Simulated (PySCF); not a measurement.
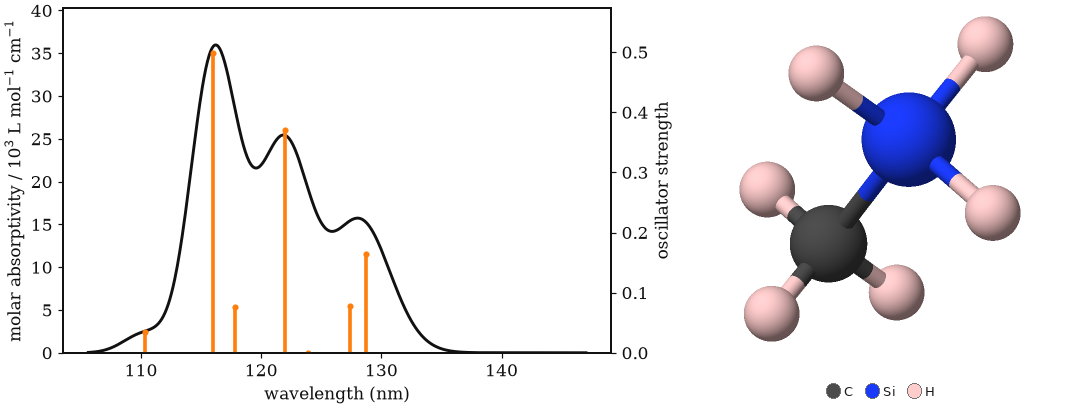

Computed absorption of CH₆Si, SMILES C[SiH3]. Vertical TDHF excitations, HF/def2-SVPD with PySCF 2.14.0, at a PBE0-D3(BJ)/def2-SVP geometry (no frequency check), gas phase. The lowest 10 singlet states are shown; each is broadened by a Gaussian of 1/e half-width 0.25 eV. Sticks give oscillator strengths (right axis). States within 0.01 eV of each other are merged, with their strengths summed. The highest state may be half of a pair whose partner wasn't computed.

Where is the lowest singlet, and is it bright?

S1 lies at 9.63 eV (129 nm) with f = 0.165, mainly HOMO → LUMO (68 %); it is bright.

Does any vertical transition fall in the visible?

No singlet lies below 3.1 eV (beyond 400 nm), so at this level no vertical transition falls in the visible.

Where is the maximum of the broadened curve, and how high is it?

At about 10.7 eV (116 nm), with ε near 36000 L mol⁻¹ cm⁻¹.

Known limits of this run: core orbitals are frozen in the response.

The TDDFT HF/def2-SVPD run behind this (8 atoms in its input) took 3.5 s of wall time on one thread of Intel Xeon Platinum 8375C, with a peak memory of 0.35 GiB. The host was shared, so the time is rough.
